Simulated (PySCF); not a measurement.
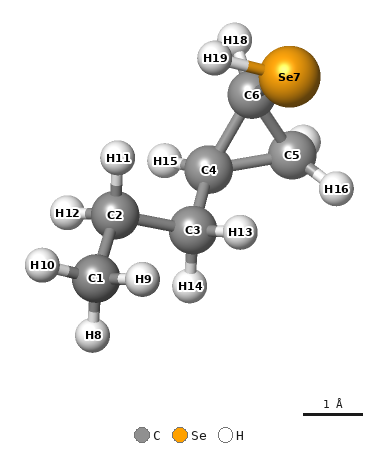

This is the input geometry for a relaxation of C6H12Se. Style: ball-and-stick. Shown from a free direction.

The start comes from GFN2-xTB. Its atoms were then displaced at random by about 0.01 Å.

All numbers below come from PBE0-D3(BJ)/def2-SVP geometry optimisation, gas phase (PySCF).

```xyz
19

C     2.3627    1.3341    0.1890
C     1.2762    0.4044    0.7214
C     0.4315   -0.2072   -0.4113
C    -0.5771   -1.1334    0.1258
C    -1.8197   -1.4666   -0.7066
C    -1.9669   -0.6314    0.5459
Se   -2.4751    1.2267    0.3575
H     3.0427    0.8373   -0.4804
H     1.8766    2.1725   -0.3579
H     2.9146    1.7921    1.0089
H     0.6091    0.9489    1.4111
H     1.7669   -0.3872    1.3036
H    -0.0515    0.6050   -0.9858
H     1.0914   -0.7555   -1.0728
H    -0.2149   -1.9480    0.7429
H    -1.9140   -0.9365   -1.6376
H    -2.2087   -2.4545   -0.7022
H    -2.4507   -1.0859    1.4137
H    -1.7238    1.6923    1.4968
```

Q: What does the optimiser find from here?

A: H19 moves most after the best rigid fit: 0.13 Å. Largest moves by element: H 0.13 Å, Se 0.07 Å, C 0.04 Å. Some distances before and after: C3–C4 1.471 → 1.506 Å, C4–C5 1.532 → 1.498 Å, C5–H17 1.062 → 1.093 Å, Se7–H19 1.442 → 1.473 Å. Among the angles between lasting bonds that change: C3–C4–H15 116.9° → 113.8°, C2–C1–H9 108.6° → 111.1°, H8–C1–H10 110.0° → 107.6°. After 8 geometry steps the energy has fallen by 0.153 eV. Cost: 3.7 min on 1 thread of Arm Neoverse N1 (shared host).

Step by step:

```tsv
step	E − E(0), eV
0	0.0000
1	-0.1266
2	-0.1432
3	-0.1479
4	-0.1500
5	-0.1514
6	-0.1525
7	-0.1531
8	-0.1533
```

The structure at the end:

```xyz
19

C     2.3777    1.3513    0.1892
C     1.2913    0.4237    0.7076
C     0.4564   -0.2036   -0.4016
C    -0.6154   -1.1259    0.1180
C    -1.8291   -1.4490   -0.6988
C    -1.9710   -0.6337    0.5555
Se   -2.5388    1.1963    0.3664
H     3.0784    0.8167   -0.4724
H     1.9464    2.1821   -0.3919
H     2.9649    1.7892    1.0106
H     0.6199    0.9786    1.3856
H     1.7425   -0.3763    1.3210
H    -0.0122    0.5931   -1.0034
H     1.1129   -0.7678   -1.0879
H    -0.2316   -1.9426    0.7420
H    -1.9322   -0.9250   -1.6544
H    -2.2307   -2.4656   -0.6984
H    -2.4246   -1.1332    1.4156
H    -1.8354    1.6987    1.5592
```

After the run, drawn alike:

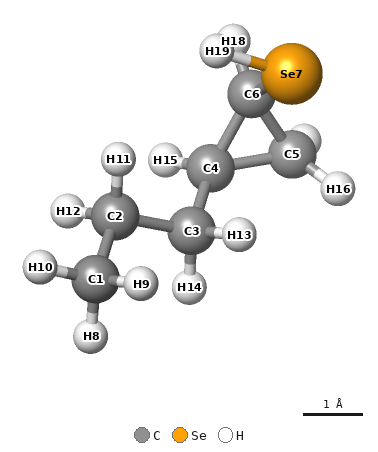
